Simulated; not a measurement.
# Mg on the Pd(111) surface

Mg atoms on one face of a Pd(111) slab of four planes, one for every nine atoms of the outermost plane. The atoms were relaxed with PBE. Deeper planes are drawn paler.

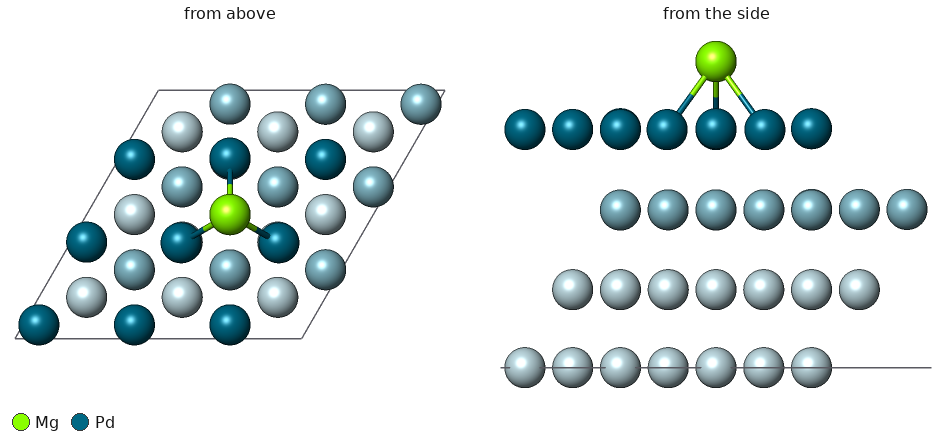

Each Mg sits in a hollow between three atoms, 1.95 Å above the outermost plane of Pd, with Mg–Pd distances of 2.55 Å. No atom of the second plane lies below it, which makes it the fcc hollow. Whether another site would be lower in energy isn't told by this run.

Run time: 13 min on 4 threads of Arm Neoverse V1, shared host (relaxation of atoms, PBE, MgPd36, 37 atoms, k-mesh 4×4×1, cutoff 420 eV).
